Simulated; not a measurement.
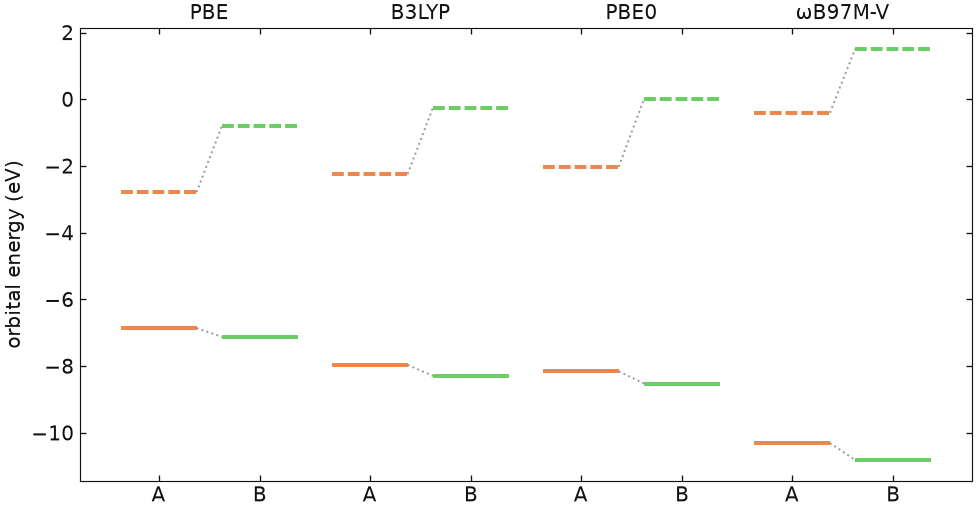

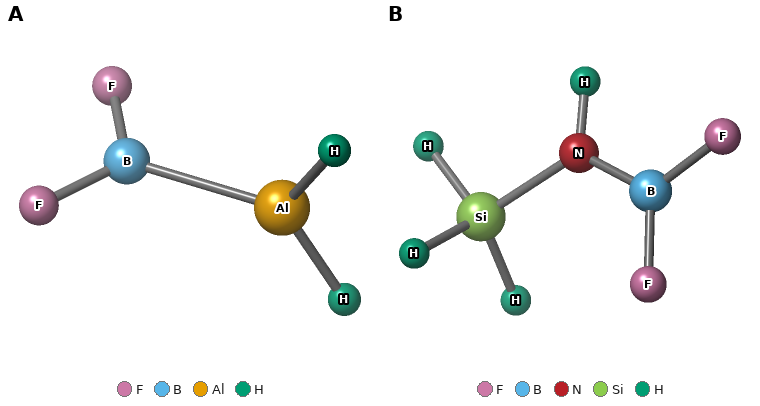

One change: A, AlBH₂F₂ (SMILES F[B](F)[AlH2]), becomes B, BSiNH₄F₂ (SMILES FB(F)N[SiH3]). AlH₂ on B is replaced by SiNH₄ (bound through N). HOMO (solid) and LUMO (dashed) computed in def2-TZVPP at PBE0-D4/def2-TZVP geometries, both minima by their frequencies, gas phase. Empty levels above zero depend strongly on the basis.

What does the change do to HOMO and LUMO?

PBE: the HOMO falls by 0.26 eV, the LUMO rises by 1.98 eV, and the separation goes from 4.07 to 6.32 eV. B3LYP: the HOMO falls by 0.33 eV, the LUMO rises by 2.00 eV, and the separation goes from 5.72 to 8.05 eV. PBE0: the HOMO falls by 0.37 eV, the LUMO rises by 2.04 eV, and the separation goes from 6.13 to 8.54 eV. ωB97M-V: the HOMO falls by 0.51 eV, the LUMO rises by 1.92 eV, and the separation goes from 9.90 to 12.33 eV.

Do the functionals agree on the effect?

They agree on the direction for both levels; the HOMO shift lies between −0.51 and −0.26 eV and the LUMO shift between 1.92 and 2.04 eV, while the separations themselves differ by up to 6.0 eV between functionals.

Known limits of this run: one conformer of each flexible molecule.
